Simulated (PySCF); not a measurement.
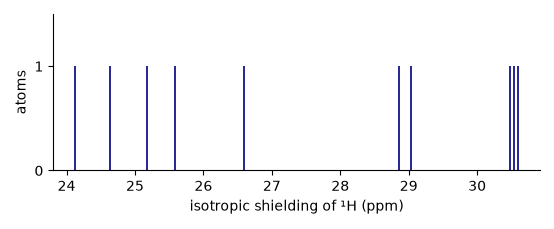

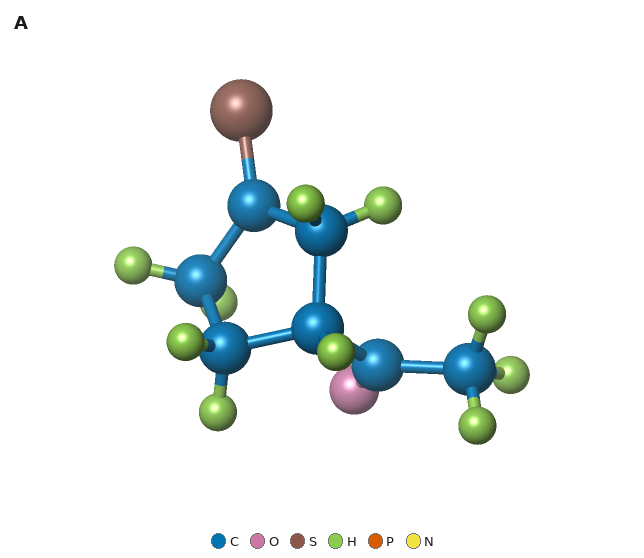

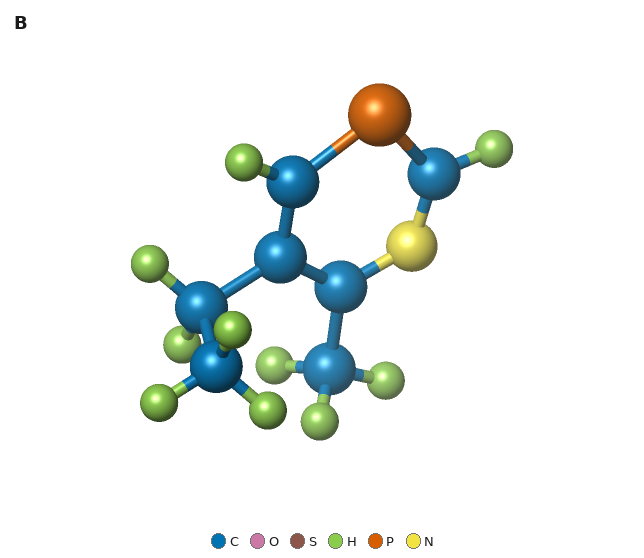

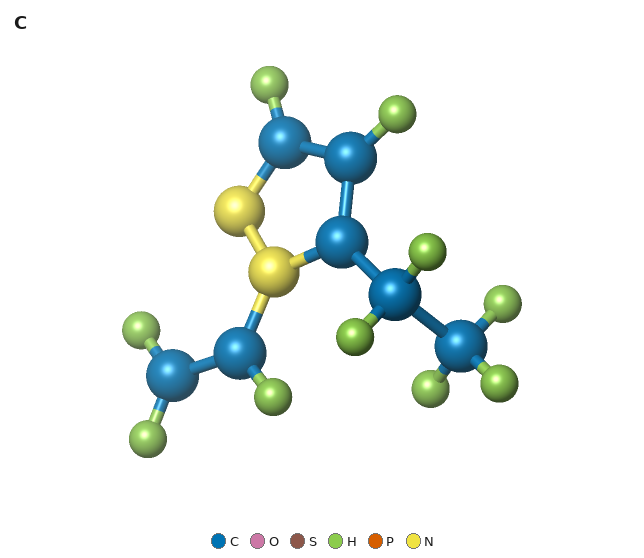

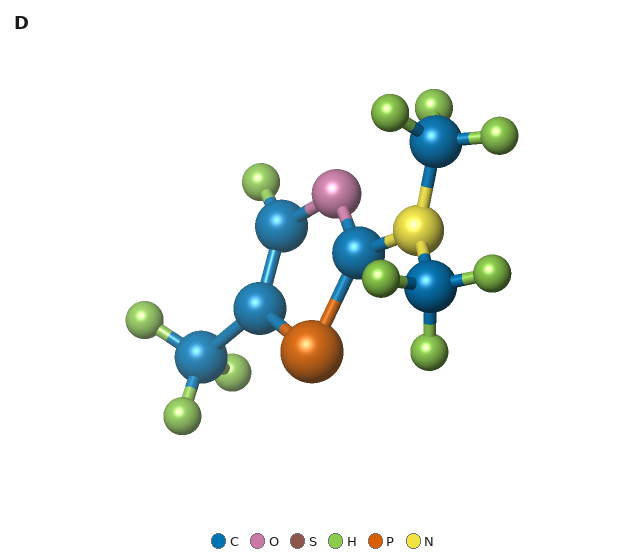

The sticks are computed shieldings of one of the molecules, for one fixed geometry (GFN2-xTB) with near-equal lines merged to their mean. Low shielding means a high chemical shift. Method: GIAO PBE0/pcSseg-1 NMR shielding, non-relativistic, gas phase (PySCF 2.14.0).

Match the spectrum to a structure.

Answer. C, `C=Cn1nccc1CC`. Its 10 H atoms give lines at 24.13, 24.64, 25.18, 25.58, 26.59, 28.85, 29.03, 30.48, 30.54, 30.59 ppm.

The geometry is semi-empirical. Around P such bond lengths and angles can be off by a tenth of an ångström or more and by several degrees, and values that hang on the shape move with them.

Run times: 4 timed runs behind this (PBE0/pcSseg-1 NMR shielding; inputs of 19 atoms) needed 34 to 42 s of wall time each, on one thread of Arm Neoverse V1. The hosts were shared with other jobs.
